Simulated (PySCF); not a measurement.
# CH₈B₄S: core binding energies at several levels of theory

Aim: compute the core binding energies of CH₈B₄S (`BBCBSB`) at several levels, and see how far they spread and what each costs.

Computed with PySCF 2.14.0, with density-fitted response routines of our own, on a single molecule in the gas phase. Atoms count from 0, in the outputs and in this text.

## 1. The molecule as given

14 atoms, charge 0, multiplicity 1; geometry from: PBE0-D3(BJ)/def2-SVP.

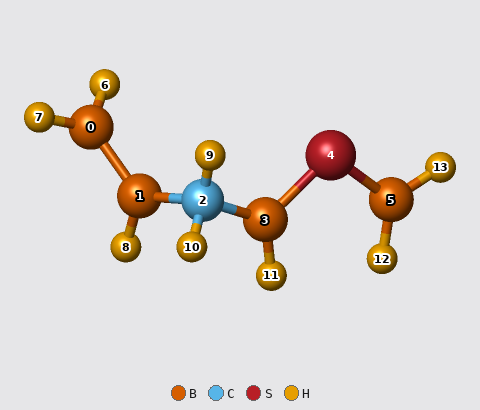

The starting geometry (boron orange, carbon blue, sulfur red, hydrogen amber), atoms numbered; sticks join atoms by distance.

## 2. Core-electron binding energies: SCAN, X2C

The job: settings as JSON, then the geometry in Å.

```
{"job": {"kind": "xps"}, "charge": 0, "multiplicity": 1}
B     -2.678062     1.170146    -0.107965
B     -1.681637    -0.117473    -0.401331
C     -0.738041    -0.798620     0.657767
B      0.702779    -0.678278     0.087262
S      1.877711     0.488664     0.848500
B      3.371523     0.290227    -0.125242
H     -2.300157     2.314616    -0.243907
H     -3.832586     1.023547     0.232834
H     -1.661059    -0.567745    -1.533669
H     -0.861539    -0.438008     1.687714
H     -0.994508    -1.874312     0.576511
H      1.064745    -1.306573    -0.876555
H      3.406394    -0.484260    -1.046221
H      4.317848     0.964104     0.194308
```

Level: delta-SCF UKS SCAN, pcX-2 on the ionised atom, pcseg-1 elsewhere, spin-free X2C.

Run with:

```sh
$ OMP_NUM_THREADS=1 python probes_run.py task.json out
```

One launch serves the whole session: the jobs run in the order shown.

The program printed:

```text
ground state, core basis on atom 0 (B), 159 functions
  cycle   1  E = -541.34894081  |g| = 4.01e-01
  cycle   2  E = -541.32756135  |g| = 4.81e-01
  cycle   3  E = -541.39546193  |g| = 7.03e-02
  cycle   4  E = -541.39699692  |g| = 2.83e-02
  cycle   5  E = -541.39725359  |g| = 9.90e-03
  cycle   6  E = -541.39728599  |g| = 2.41e-03
  cycle   7  E = -541.39728733  |g| = 5.87e-04
  cycle   8  E = -541.39728684  |g| = 1.79e-04
  E(ground) = -541.41805274 Eh
hole in B 1s of atom 0
  cycle   1  E = -533.78617062  |g| = 1.14e+00
  cycle   2  E = -531.72380499  |g| = 1.89e+00
  cycle   3  E = -534.00434523  |g| = 4.70e-01
  cycle   4  E = -533.89099242  |g| = 5.58e-01
  cycle   5  E = -534.17272685  |g| = 1.74e-01
  cycle   6  E = -534.09884028  |g| = 3.06e-01
  cycle   7  E = -534.19796224  |g| = 8.21e-02
  cycle   8  E = -534.08804319  |g| = 2.86e-01
  cycle   9  E = -534.20578964  |g| = 1.90e-02
  cycle  10  E = -534.20356609  |g| = 4.72e-02
  cycle  11  E = -534.20313578  |g| = 5.50e-02
  cycle  12  E = -534.20374967  |g| = 5.01e-02
  cycle  13  E = -534.19817795  |g| = 8.55e-02
  cycle  14  E = -534.20051833  |g| = 7.25e-02
  cycle  15  E = -534.20503896  |g| = 3.38e-02
  cycle  16  E = -534.20604631  |g| = 1.49e-02
  cycle  17  E = -534.20628542  |g| = 2.92e-03
  cycle  18  E = -534.20629425  |g| = 9.94e-04
  cycle  19  E = -534.20629312  |g| = 1.92e-03
  cycle  20  E = -534.20629468  |g| = 1.14e-03
  cycle  21  E = -534.20629543  |g| = 4.29e-04
  E(ion) = -534.22651034 Eh   <S^2> = 1.0790   hole on atom = 1.000   binding energy = 195.692 eV
ground state, core basis on atom 1 (B), 159 functions
  cycle   1  E = -541.39813319  |g| = 4.80e-02
  cycle   2  E = -541.39807583  |g| = 2.56e-02
  cycle   3  E = -541.39820840  |g| = 1.51e-02
  cycle   4  E = -541.39828428  |g| = 2.51e-03
  cycle   5  E = -541.39828750  |g| = 3.94e-04
  E(ground) = -541.41886165 Eh
hole in B 1s of atom 1
  cycle   1  E = -533.78613087  |g| = 1.16e+00
  cycle   2  E = -531.55562407  |g| = 2.00e+00
  cycle   3  E = -534.02494034  |g| = 4.70e-01
  cycle   4  E = -534.16017521  |g| = 2.62e-01
  cycle   5  E = -534.19528089  |g| = 1.46e-01
  cycle   6  E = -534.20887856  |g| = 3.96e-02
  cycle   7  E = -534.20984996  |g| = 1.53e-02
  cycle   8  E = -534.21001462  |g| = 6.73e-03
  cycle   9  E = -534.21005386  |g| = 3.29e-03
  cycle  10  E = -534.21006412  |g| = 1.89e-03
  cycle  11  E = -534.21006905  |g| = 8.44e-04
  cycle  12  E = -534.21007105  |g| = 2.41e-04
  E(ion) = -534.23054242 Eh   <S^2> = 0.8181   hole on atom = 1.000   binding energy = 195.604 eV
ground state, core basis on atom 2 (C), 159 functions
  cycle   1  E = -541.40547289  |g| = 5.76e-02
  cycle   2  E = -541.40539954  |g| = 2.26e-02
  cycle   3  E = -541.40539651  |g| = 2.29e-02
  cycle   4  E = -541.40555330  |g| = 1.32e-03
  cycle   5  E = -541.40555192  |g| = 2.79e-04
  E(ground) = -541.42498499 Eh
hole in C 1s of atom 2
  cycle   1  E = -530.16981797  |g| = 1.51e+00
  cycle   2  E = -529.36220844  |g| = 1.85e+00
  cycle   3  E = -530.64869620  |g| = 4.11e-01
  cycle   4  E = -530.67228789  |g| = 3.27e-01
  cycle   5  E = -530.74531618  |g| = 6.14e-02
  cycle   6  E = -530.74729239  |g| = 1.45e-02
  cycle   7  E = -530.74740307  |g| = 6.70e-03
  cycle   8  E = -530.74743327  |g| = 2.46e-03
  cycle   9  E = -530.74743466  |g| = 8.11e-04
  cycle  10  E = -530.74743750  |g| = 3.95e-04
  E(ion) = -530.76456812 Eh   <S^2> = 0.7659   hole on atom = 1.000   binding energy = 290.085 eV
ground state, core basis on atom 3 (B), 159 functions
  cycle   1  E = -541.39909703  |g| = 5.22e-02
  cycle   2  E = -541.39856052  |g| = 4.99e-02
  cycle   3  E = -541.39922260  |g| = 2.19e-02
  cycle   4  E = -541.39938284  |g| = 3.39e-03
  cycle   5  E = -541.39938584  |g| = 6.19e-04
  cycle   6  E = -541.39938428  |g| = 2.13e-04
  E(ground) = -541.42041702 Eh
hole in B 1s of atom 3
  cycle   1  E = -533.75431358  |g| = 1.17e+00
  cycle   2  E = -531.35631269  |g| = 2.16e+00
  cycle   3  E = -534.03238730  |g| = 4.48e-01
  cycle   4  E = -534.05880939  |g| = 3.91e-01
  cycle   5  E = -534.17086738  |g| = 1.47e-01
  cycle   6  E = -534.18387736  |g| = 9.98e-02
  cycle   7  E = -534.19095872  |g| = 1.86e-02
  cycle   8  E = -534.19121437  |g| = 8.25e-03
  cycle   9  E = -534.19128281  |g| = 5.37e-03
  cycle  10  E = -534.19131508  |g| = 3.52e-03
  cycle  11  E = -534.19133260  |g| = 2.13e-03
  cycle  12  E = -534.19133878  |g| = 6.61e-04
  cycle  13  E = -534.19133804  |g| = 3.44e-04
  E(ion) = -534.21349909 Eh   <S^2> = 0.8748   hole on atom = 1.000   binding energy = 196.110 eV
ground state, core basis on atom 4 (S), 170 functions
  cycle   1  E = -541.55258227  |g| = 4.04e-01
  cycle   2  E = -541.55232488  |g| = 4.36e-02
  cycle   3  E = -541.55116525  |g| = 7.33e-02
  cycle   4  E = -541.55291940  |g| = 4.83e-03
  cycle   5  E = -541.55292191  |g| = 3.23e-03
  cycle   6  E = -541.55292347  |g| = 2.43e-04
  E(ground) = -541.55860320 Eh
hole in S 1s of atom 4
  cycle   1  E = -449.31091446  |g| = 5.08e+00
  cycle   2  E = -447.69618088  |g| = 2.59e+00
  cycle   3  E = -439.73243707  |g| = 3.16e+00
  cycle   4  E = -450.48560620  |g| = 3.24e-01
  cycle   5  E = -450.50817282  |g| = 2.14e-01
  cycle   6  E = -450.53228595  |g| = 4.96e-02
  cycle   7  E = -450.53358289  |g| = 1.41e-02
  cycle   8  E = -450.53369632  |g| = 5.01e-03
  cycle   9  E = -450.53371019  |g| = 1.89e-03
  cycle  10  E = -450.53371280  |g| = 4.61e-04
  E(ion) = -450.53018758 Eh   <S^2> = 0.7512   hole on atom = 1.000   binding energy = 2477.009 eV
hole in S 2p of atom 4
  cycle   1  E = -534.86619368  |g| = 1.53e+00
  cycle   2  E = -533.32701475  |g| = 1.82e+00
  cycle   3  E = -535.00430830  |g| = 6.26e-01
  cycle   4  E = -535.30316678  |g| = 1.32e-01
  cycle   5  E = -535.30767991  |g| = 9.64e-02
  cycle   6  E = -535.31320650  |g| = 2.17e-02
  cycle   7  E = -535.31345967  |g| = 9.21e-03
  cycle   8  E = -535.31350710  |g| = 2.15e-03
  cycle   9  E = -535.31351013  |g| = 6.05e-04
  cycle  10  E = -535.31351100  |g| = 3.18e-04
  E(ion) = -535.32560900 Eh   <S^2> = 0.7528   hole on atom = 1.001   binding energy = 169.608 eV
  2p3/2 = 169.260 eV   2p1/2 = 170.489 eV
ground state, core basis on atom 5 (B), 159 functions
  cycle   1  E = -541.39849068  |g| = 4.99e-02
  cycle   2  E = -541.39817562  |g| = 3.95e-02
  cycle   3  E = -541.39853822  |g| = 2.21e-02
  cycle   4  E = -541.39870456  |g| = 4.09e-03
  cycle   5  E = -541.39870970  |g| = 6.27e-04
  cycle   6  E = -541.39871017  |g| = 2.07e-04
  E(ground) = -541.41971867 Eh
hole in B 1s of atom 5
  cycle   1  E = -533.75719763  |g| = 1.15e+00
  cycle   2  E = -531.37353378  |g| = 2.06e+00
  cycle   3  E = -533.96942201  |g| = 5.03e-01
  cycle   4  E = -533.63245166  |g| = 7.38e-01
  cycle   5  E = -534.16616818  |g| = 1.43e-01
  cycle   6  E = -534.05505020  |g| = 3.30e-01
  cycle   7  E = -534.18728315  |g| = 5.86e-02
  cycle   8  E = -534.17136286  |g| = 1.36e-01
  cycle   9  E = -534.18681720  |g| = 7.16e-02
  cycle  10  E = -534.19165846  |g| = 3.15e-02
  cycle  11  E = -534.19275934  |g| = 6.72e-03
  cycle  12  E = -534.19277353  |g| = 7.74e-03
  cycle  13  E = -534.19283673  |g| = 4.21e-03
  cycle  14  E = -534.19285388  |g| = 1.19e-03
  cycle  15  E = -534.19285540  |g| = 8.01e-04
  cycle  16  E = -534.19285560  |g| = 3.52e-04
  E(ion) = -534.21534323 Eh   <S^2> = 1.1279   hole on atom = 1.000   binding energy = 196.041 eV
```

Run time: 53 s. Hardware: 1 thread of Arm Neoverse V1, shared host; peak memory 0.68 GiB.

The holes in one table. −ε is the ground-state orbital energy:

```tsv
hole	stands for	environment	ΔSCF (eV; 2p as the shell's mean)	−ε (eV)	⟨S²⟩
B1s on B0	B0	boron bonded to B, 2 H	195.69 (doubtful)	180.2	1.079
B1s on B1	B1	boron bonded to C, B, H	195.60	180.2	0.818
C1s on C2	C2	sp3 CH2 bonded to 2 B	290.08	273.4	0.766
B1s on B3	B3	boron bonded to C, S, H	196.11 (doubtful)	181.1	0.875
S1s on S4	S4	sulfur bonded to 2 B	2477.01	2415.0	0.751
S2p on S4	S4	sulfur bonded to 2 B	169.67	158.2	0.753
B1s on B5	B5	boron bonded to S, 2 H	196.04 (doubtful)	181.0	1.128
```

Doubtful: the ion did not converge, its hole moved, or its ⟨S²⟩ is well above 0.75.

With the spin-orbit splitting: S4 2p3/2 169.26, 2p1/2 170.49 eV. The table gives each 2p level as the mean over the whole 2p shell (two parts 2p3/2, one part 2p1/2), which differs a little from the single hole in the log.

## 3. X-ray photoelectron lines: B3LYP, X2C

Settings changed since step 2:

```diff
@@ -1,2 +1,2 @@
-{"job": {"kind": "xps"}, "charge": 0, "multiplicity": 1}
+{"job": {"kind": "xps", "xc": "B3LYP"}, "charge": 0, "multiplicity": 1}
 B     -2.678062     1.170146    -0.107965
```

Level: delta-SCF UKS B3LYP, pcX-2 on the ionised atom, pcseg-1 elsewhere, spin-free X2C.

The program printed:

```text
ground state, core basis on atom 0 (B), 159 functions
  cycle   1  E = -541.47887433  |g| = 3.34e-01
  cycle   2  E = -541.47589115  |g| = 3.62e-01
  cycle   3  E = -541.51221231  |g| = 4.92e-02
  cycle   4  E = -541.51287515  |g| = 1.97e-02
  cycle   5  E = -541.51300487  |g| = 5.49e-03
  cycle   6  E = -541.51301303  |g| = 1.31e-03
  cycle   7  E = -541.51301374  |g| = 1.81e-04
  E(ground) = -541.51312361 Eh
hole in B 1s of atom 0
  cycle   1  E = -533.88872522  |g| = 1.15e+00
  cycle   2  E = -532.04435165  |g| = 1.80e+00
  cycle   3  E = -534.13059550  |g| = 4.51e-01
  cycle   4  E = -534.29324334  |g| = 1.22e-01
  cycle   5  E = -534.30070050  |g| = 7.30e-02
  cycle   6  E = -534.30362983  |g| = 3.48e-02
  cycle   7  E = -534.30462806  |g| = 1.12e-02
  cycle   8  E = -534.30479725  |g| = 5.75e-03
  cycle   9  E = -534.30488283  |g| = 4.88e-03
  cycle  10  E = -534.30492205  |g| = 2.89e-03
  cycle  11  E = -534.30493275  |g| = 6.30e-04
  cycle  12  E = -534.30493390  |g| = 5.27e-04
  cycle  13  E = -534.30493374  |g| = 1.67e-04
  E(ion) = -534.30507218 Eh   <S^2> = 0.8986   hole on atom = 1.000   binding energy = 196.141 eV
ground state, core basis on atom 1 (B), 159 functions
  cycle   1  E = -541.51365617  |g| = 3.17e-02
  cycle   2  E = -541.51366181  |g| = 7.81e-03
  cycle   3  E = -541.51366730  |g| = 6.61e-03
  cycle   4  E = -541.51368297  |g| = 4.24e-04
  E(ground) = -541.51382463 Eh
hole in B 1s of atom 1
  cycle   1  E = -533.88790676  |g| = 1.16e+00
  cycle   2  E = -531.86456788  |g| = 1.91e+00
  cycle   3  E = -534.14978313  |g| = 4.52e-01
  cycle   4  E = -534.29841887  |g| = 1.50e-01
  cycle   5  E = -534.30653698  |g| = 1.05e-01
  cycle   6  E = -534.31326245  |g| = 2.33e-02
  cycle   7  E = -534.31361036  |g| = 6.13e-03
  cycle   8  E = -534.31364290  |g| = 2.29e-03
  cycle   9  E = -534.31364750  |g| = 1.04e-03
  cycle  10  E = -534.31365132  |g| = 4.17e-04
  E(ion) = -534.31382466 Eh   <S^2> = 0.7685   hole on atom = 1.000   binding energy = 195.922 eV
ground state, core basis on atom 2 (C), 159 functions
  cycle   1  E = -541.51945041  |g| = 4.14e-02
  cycle   2  E = -541.51943295  |g| = 1.33e-02
  cycle   3  E = -541.51942623  |g| = 1.39e-02
  cycle   4  E = -541.51947852  |g| = 8.38e-04
  cycle   5  E = -541.51947755  |g| = 1.61e-04
  E(ground) = -541.51953235 Eh
hole in C 1s of atom 2
  cycle   1  E = -530.28929790  |g| = 1.52e+00
  cycle   2  E = -529.72164083  |g| = 1.74e+00
  cycle   3  E = -530.81065898  |g| = 3.01e-01
  cycle   4  E = -530.83867334  |g| = 1.67e-01
  cycle   5  E = -530.85761107  |g| = 3.19e-02
  cycle   6  E = -530.85821379  |g| = 4.64e-03
  cycle   7  E = -530.85822975  |g| = 1.48e-03
  cycle   8  E = -530.85823086  |g| = 6.83e-04
  cycle   9  E = -530.85823170  |g| = 3.30e-04
  E(ion) = -530.85828382 Eh   <S^2> = 0.7591   hole on atom = 1.000   binding energy = 290.107 eV
ground state, core basis on atom 3 (B), 159 functions
  cycle   1  E = -541.51477542  |g| = 3.35e-02
  cycle   2  E = -541.51474719  |g| = 1.64e-02
  cycle   3  E = -541.51478423  |g| = 1.23e-02
  cycle   4  E = -541.51483155  |g| = 1.46e-03
  cycle   5  E = -541.51483341  |g| = 2.32e-04
  E(ground) = -541.51490577 Eh
hole in B 1s of atom 3
  cycle   1  E = -533.85684326  |g| = 1.17e+00
  cycle   2  E = -531.72801859  |g| = 2.06e+00
  cycle   3  E = -534.15945333  |g| = 4.26e-01
  cycle   4  E = -534.27889507  |g| = 1.53e-01
  cycle   5  E = -534.29341561  |g| = 6.66e-02
  cycle   6  E = -534.29614455  |g| = 2.66e-02
  cycle   7  E = -534.29665290  |g| = 6.61e-03
  cycle   8  E = -534.29669580  |g| = 2.10e-03
  cycle   9  E = -534.29670749  |g| = 1.17e-03
  cycle  10  E = -534.29671416  |g| = 7.97e-04
  cycle  11  E = -534.29671514  |g| = 3.03e-04
  E(ion) = -534.29681172 Eh   <S^2> = 0.7826   hole on atom = 1.000   binding energy = 196.414 eV
ground state, core basis on atom 4 (S), 170 functions
  cycle   1  E = -541.65484368  |g| = 2.22e-01
  cycle   2  E = -541.65496483  |g| = 3.49e-02
  cycle   3  E = -541.65499622  |g| = 1.99e-02
  cycle   4  E = -541.65506054  |g| = 4.49e-03
  cycle   5  E = -541.65506622  |g| = 9.52e-04
  cycle   6  E = -541.65506660  |g| = 7.98e-05
  E(ground) = -541.65513646 Eh
hole in S 1s of atom 4
  cycle   1  E = -449.49420360  |g| = 5.14e+00
  cycle   2  E = -449.86620550  |g| = 2.16e+00
  cycle   3  E = -450.37578401  |g| = 8.09e-01
  cycle   4  E = -450.66820892  |g| = 2.55e-01
  cycle   5  E = -450.70312533  |g| = 5.91e-02
  cycle   6  E = -450.70484331  |g| = 1.58e-02
  cycle   7  E = -450.70495555  |g| = 6.36e-03
  cycle   8  E = -450.70497925  |g| = 3.33e-04
  cycle   9  E = -450.70497881  |g| = 2.17e-04
  E(ion) = -450.70511737 Eh   <S^2> = 0.7515   hole on atom = 1.000   binding energy = 2474.876 eV
hole in S 2p of atom 4
  cycle   1  E = -534.99659778  |g| = 1.52e+00
  cycle   2  E = -534.96891823  |g| = 1.22e+00
  cycle   3  E = -535.40765862  |g| = 1.99e-01
  cycle   4  E = -535.42731754  |g| = 9.27e-02
  cycle   5  E = -535.43191508  |g| = 2.87e-02
  cycle   6  E = -535.43235294  |g| = 4.06e-03
  cycle   7  E = -535.43236211  |g| = 1.04e-03
  cycle   8  E = -535.43236266  |g| = 2.00e-04
  E(ion) = -535.43246861 Eh   <S^2> = 0.7519   hole on atom = 1.001   binding energy = 169.327 eV
  2p3/2 = 168.962 eV   2p1/2 = 170.183 eV
ground state, core basis on atom 5 (B), 159 functions
  cycle   1  E = -541.51448748  |g| = 3.23e-02
  cycle   2  E = -541.51447770  |g| = 1.21e-02
  cycle   3  E = -541.51447860  |g| = 1.18e-02
  cycle   4  E = -541.51452729  |g| = 1.10e-03
  cycle   5  E = -541.51452752  |g| = 2.68e-04
  E(ground) = -541.51442694 Eh
hole in B 1s of atom 5
  cycle   1  E = -533.86064634  |g| = 1.16e+00
  cycle   2  E = -531.70136067  |g| = 1.97e+00
  cycle   3  E = -534.10067162  |g| = 4.81e-01
  cycle   4  E = -534.27630658  |g| = 1.57e-01
  cycle   5  E = -534.29136705  |g| = 6.11e-02
  cycle   6  E = -534.29370767  |g| = 2.15e-02
  cycle   7  E = -534.29411941  |g| = 7.58e-03
  cycle   8  E = -534.29429350  |g| = 6.37e-03
  cycle   9  E = -534.29442779  |g| = 4.21e-03
  cycle  10  E = -534.29453841  |g| = 3.71e-03
  cycle  11  E = -534.29456375  |g| = 2.14e-03
  cycle  12  E = -534.29456754  |g| = 5.66e-04
  cycle  13  E = -534.29456722  |g| = 1.51e-04
  E(ion) = -534.29445229 Eh   <S^2> = 0.8915   hole on atom = 1.000   binding energy = 196.466 eV
```

Run time: 60 s. Hardware: 1 thread of Arm Neoverse V1, shared host; peak memory 0.74 GiB.

Binding energies by hole, beside the orbital energy of the ground state; the difference holds orbital relaxation and, for a density functional, its self-interaction error:

```tsv
hole	stands for	environment	ΔSCF (eV; 2p as the shell's mean)	−ε (eV)	⟨S²⟩
B1s on B0	B0	boron bonded to B, 2 H	196.14 (doubtful)	183.8	0.899
B1s on B1	B1	boron bonded to C, B, H	195.92	183.8	0.769
C1s on C2	C2	sp3 CH2 bonded to 2 B	290.11	276.7	0.759
B1s on B3	B3	boron bonded to C, S, H	196.41	184.7	0.783
S1s on S4	S4	sulfur bonded to 2 B	2474.88	2425.2	0.751
S2p on S4	S4	sulfur bonded to 2 B	169.37	160.5	0.752
B1s on B5	B5	boron bonded to S, 2 H	196.47 (doubtful)	184.6	0.891
```

Doubtful: the ion did not converge, its hole moved, or its ⟨S²⟩ is well above 0.75.

With the spin-orbit splitting: S4 2p3/2 168.96, 2p1/2 170.18 eV. The table gives each 2p level as the mean over the whole 2p shell (two parts 2p3/2, one part 2p1/2), which differs a little from the single hole in the log.

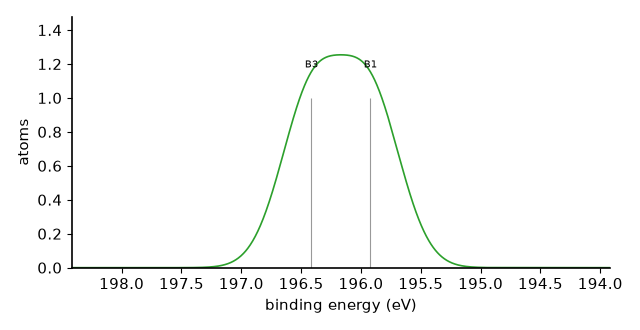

The B1s photoelectron lines, weighted by the number of atoms. Only 2 of the 4 B atoms are covered by sound results. Lines are broadened to a width of 0.60 eV (Gaussian).

(Continued in part 2 of 4.)
